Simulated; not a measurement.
A series of runs on MoSeO (2H monolayer (Janus)).

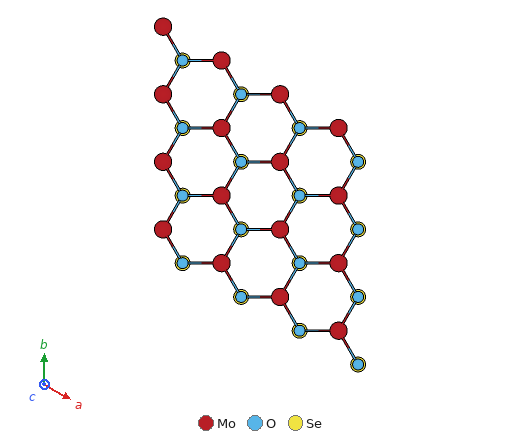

The structure (molybdenum red, oxygen blue, selenium yellow). 4×4×1 cells are drawn.

The cell holds 3 atoms: 1 Mo, 1 O and 1 Se. Cell: a = 3.009 Å, b = 3.009 Å, c = 28.900 Å, α = 90.0°, β = 90.0°, γ = 120.0°. Vacuum lies along c.

```xyz
3
Lattice="3.0092 0.0000 0.0000 -1.5046 2.6061 0.0000 0.0000 0.0000 28.9000" Properties=species:S:1:pos:R:3
Mo    0.0000    1.7374   14.7825
O     1.5046    0.8687   15.8734
Se    1.5046    0.8687   13.0266
```

The structure was relaxed with LDA. The runs that relaxed it are not among those shown.

G0W0 on LDA, 6×6×1 mesh, PAW set soft_1 files, bands and screening cutoff raised together. Program: an electronic-structure code.

| run | 1000 / bands | G0W0 gap (eV) |
| --- | --- | --- |
| 825 bands, 135 eV | 1.212 | 1.676 |
| 457 bands, 90 eV | 2.188 | 1.655 |
| 90 bands, 27 eV | 11.11 | 1.890 |

Question: Fit the values against 1000 / bands by a straight line and predict the withheld run, 222 bands, 54 eV (1000 / bands = 4.505). How good is the prediction?

Least squares: the means are x = 4.837 and y = 1.740 eV; Σ(x − x̄)(y − ȳ) = 1.402 and Σ(x − x̄)² = 59.52, so the slope is 0.02356.

G0W0: 1.626 +0.0236 x eV, with an r.m.s. residual of 0.018 eV. It predicts 1.733 eV; the run gave 1.684 eV, a miss of −0.049 eV, 21 % of the range of the series. The form is too simple for this series.

With all rows in place the slope between neighbours lies between -0.02151 and +0.03129, so the series is no line and its intercept is not to be trusted.

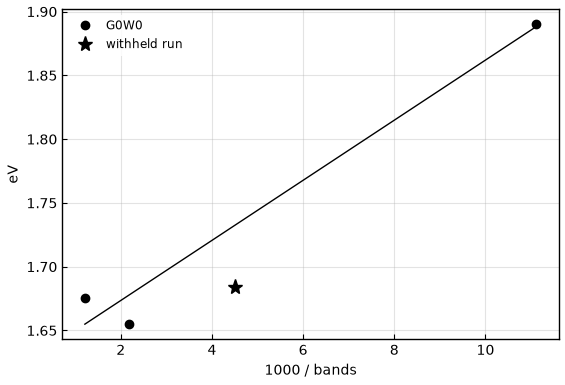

The fit and the withheld run.

Limits: not at the basis limit; coarse mesh for a sheet; no spin-orbit coupling.

[Paths, hosts, dates, memory and timing lines, banners, echoed tables and standing remarks are left out of the program output.]

Measured cost of this study's runs, whether or not they are used above (G0W0, LDA, MoSeO, 3 atoms, k-mesh 6×6×1, cutoff 420 eV, contour deformation), all on 4 threads of Arm Neoverse V1, shared host:

| empty bands | screening cutoff | wall time |
| --- | --- | --- |
| 439 | 90 eV | 4.1 min |
| 204 | 54 eV | 52 s |
| 72 | 27 eV | 15 s |
| 807 | 135 eV | 18 min |

[Logs are printed without paths, hosts, clocks, repeated set-up lines and the standing remarks that a program may print on its own settings, such as how far it seeks lower states.]

[Runs of the session that timed out or met a known fault of the program may be left out.]

[Cells called generated may have been cut or substituted from an entry of the Crystallography Open Database or the Materials Project.]

[Hosts, paths, dates, database ids (printed as entryN), source tags and the programs' standing remarks are cut or masked in the printed files.]
